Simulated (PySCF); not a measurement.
**NMR shielding calculation of C$_{2}$H$_{4}$F$_{2}$Si**

- system: C$_{2}$H$_{4}$F$_{2}$Si
- method: GIAO B97-2/IGLO-III NMR shielding, non-relativistic, gas phase (PySCF 2.14.0)

The geometry comes from this level: GFN2-xTB. It belongs to a series of runs on one base structure; here: B97-2/IGLO-III; grid level 1. Figures and captions count atoms from 1; the log counts them from 0 in places.

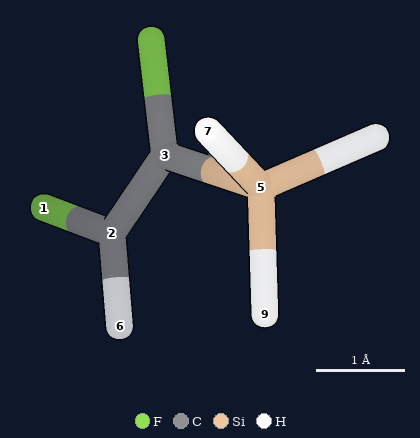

**Figure 1.** The input geometry (stick view, seen at a tilt; atoms are numbered from 1 in the order of the input). Bond lengths as drawn: C–C 1.32 Å, C–F 1.34 to 1.35 Å, C–H 1.08 Å, C–Si 1.89 Å and H–Si 1.46 Å.

Input:
```
{"job": {"kind": "nmr", "xc": "B97-2", "basis": "IGLO-III", "pop": true, "grid": 1}, "charge": 0, "multiplicity": 1}
F      2.746483    -0.033120     0.370827
C      1.451142    -0.374358     0.316357
C      0.478409     0.428984    -0.086402
F      0.775083     1.690185    -0.477895
Si    -1.362906    -0.007767    -0.179876
H      1.273395    -1.387554     0.638888
H     -1.783082     0.156038    -1.570150
H     -2.079743     0.924348     0.688366
H     -1.485220    -1.390763     0.274705
```

The first line tells a small driver script what to run in PySCF; the rest is the geometry in Å.

Command:
```bash
OMP_NUM_THREADS=1 python <driver script> task.json out
```

What the program printed:
```
final grid: 37264 points
cycle   1  E = -567.7526537431  dE =  4.464e-01  |g| = 5.924e-01  |ddm| = 2.116e+00
cycle   2  E = -567.6739089958  dE =  7.874e-02  |g| = 9.423e-01  |ddm| = 6.080e-01
cycle   3  E = -567.8030876495  dE = -1.292e-01  |g| = 7.819e-02  |ddm| = 3.961e-01
cycle   4  E = -567.8040930959  dE = -1.005e-03  |g| = 2.167e-02  |ddm| = 4.286e-02
cycle   5  E = -567.8041837448  dE = -9.065e-05  |g| = 8.674e-03  |ddm| = 1.629e-02
cycle   6  E = -567.8041952402  dE = -1.150e-05  |g| = 2.326e-03  |ddm| = 4.642e-03
cycle   7  E = -567.8041960668  dE = -8.266e-07  |g| = 4.292e-04  |ddm| = 1.257e-03
cycle   8  E = -567.8041960950  dE = -2.825e-08  |g| = 2.229e-04  |ddm| = 3.656e-04
cycle   9  E = -567.8041961071  dE = -1.202e-08  |g| = 5.952e-05  |ddm| = 1.473e-04
cycle  10  E = -567.8041961079  dE = -8.463e-10  |g| = 6.605e-06  |ddm| = 3.612e-05
converged SCF energy = -567.8041961079

GIAO shielding tensors (ppm)
atom      isotropic    diamagn.    paramagn.     s11        s22        s33       span
  0 F      308.039     466.250    -158.211    195.673    284.547    443.897    248.223
  1 C       33.529     254.684    -221.154    -53.660     70.950     83.298    136.958
  2 C       29.954     248.813    -218.859    -37.642     51.714     75.790    113.432
  3 F      329.067     467.188    -138.121    239.084    269.648    478.470    239.386
  4 Si     431.008     890.462    -459.454    414.581    426.954    451.488     36.907
  5 H       25.399      31.350      -5.950     22.483     24.231     29.484      7.001
  6 H       27.569      29.767      -2.198     24.745     25.832     32.131      7.386
  7 H       27.568      29.770      -2.202     24.743     25.832     32.130      7.387
  8 H       27.935      30.649      -2.714     24.907     26.748     32.149      7.242
```

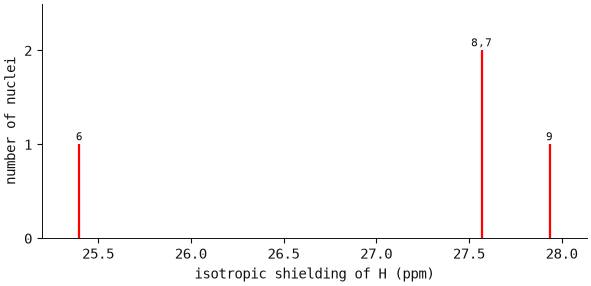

**Figure 2.** Isotropic shieldings of the hydrogen nuclei in this fixed geometry, labelled by atom number; shielding grows to the right, so chemical shift grows to the left. The least shielded is H6 (25.4 ppm), the most shielded H9 (27.9 ppm).

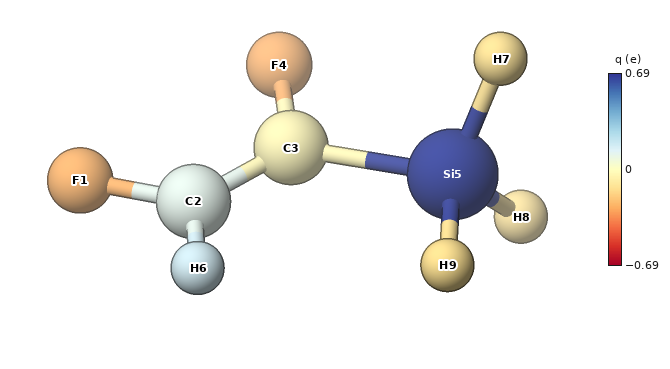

**Figure 3.** IAO charges, as the colour of each atom (ball-and-stick view, seen at a tilt; atoms are numbered from 1 in the order of the input). By element: F −0.28 to −0.27, C −0.03 to +0.11, Si +0.66 and H −0.13 to +0.17 e.

Summary:

| quantity | value |
| --- | --- |
| outcome | converged |
| total energy | −567.804196 hartree |
| HOMO | −7.39 eV |
| LUMO | −0.23 eV |
| dipole moment | 2.40 D |
| isotropic shielding, F | 308.0 to 329.1 ppm |
| isotropic shielding, C | 30.0 to 33.5 ppm |
| isotropic shielding, Si | 431.0 ppm |
| isotropic shielding, H | 25.4 to 27.9 ppm |
| hardware | 1 CPU thread, shared host |
| wall time | 12 s |
| peak memory | 0.81 GiB |

Remarks:

Settings chosen away from the usual ones: B97-2/IGLO-III; grid level 1.

Hardware: one thread of Arm Neoverse V2. The machine was shared with other jobs.
